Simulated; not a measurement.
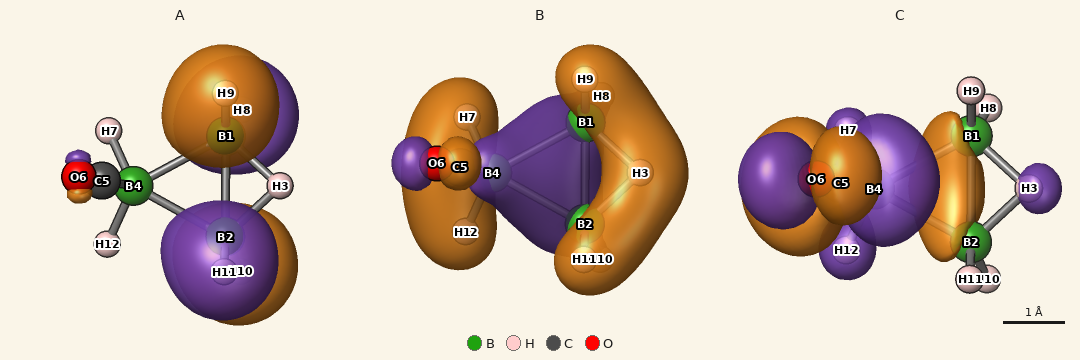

Figure 1: CH7B3O (B3H7(CO)). Three frontier orbitals at ±0.1 Å⁻³ᐟ² (orange and purple are the two phases), in no order.

Geometry: PBE0-D4/def2-SVP.

All numbers below come from RKS PBE0-D4/def2-TZVP.

```yaml
atoms:
  - { symbol: B, position_ang: [-0.6484, -0.6791, 0.7176] }
  - { symbol: B, position_ang: [-0.6409, 0.9829, 0.1325] }
  - { symbol: H, position_ang: [-1.0023, 0.4619, 1.2977] }
  - { symbol: B, position_ang: [0.3088, -0.2840, -0.8006] }
  - { symbol: C, position_ang: [1.7767, -0.1399, -0.3931] }
  - { symbol: O, position_ang: [2.8584, -0.0311, -0.0899] }
  - { symbol: H, position_ang: [0.1479, -1.4508, -1.1052] }
  - { symbol: H, position_ang: [-1.6430, -1.3228, 0.4932] }
  - { symbol: H, position_ang: [0.1538, -1.1276, 1.5092] }
  - { symbol: H, position_ang: [-1.6301, 1.3519, -0.4496] }
  - { symbol: H, position_ang: [0.1672, 1.8222, 0.4706] }
  - { symbol: H, position_ang: [0.1518, 0.4164, -1.7824] }
```

**Order the three orbitals by energy and name them.**

B is the HOMO−1 (−9.36 eV). By Hirshfeld shares it lies mainly on B4 (about 25 %), B1 (about 15 %), B2 (about 15 %), H3 (about 10 %), H7 (about 10 %) and H12 (about 10 %). A is the HOMO (−8.75 eV). Its weight (Hirshfeld) is mainly on B1 (about 20 %), B2 (about 20 %), H8 (about 15 %), H10 (about 15 %), H9 (about 10 %) and H11 (about 10 %). C is the LUMO (−1.93 eV). By Hirshfeld shares it lies mainly on C5 (about 45 %) and O6 (about 25 %); π-antibonding (π*) across C5–O6.

**What is the HOMO–LUMO gap?**

6.82 eV between the orbital energies.

The PBE0-D4/def2-TZVP single point behind this (12 atoms in its input) took 1.4 s (wall time) on 4 threads of Arm Neoverse V2. Launch command: `dft run in.yaml --threads 4 --pin off --events-out ev --progress --plain --max-ram 3916MiB`. The host was shared with other jobs. The program was a development build.
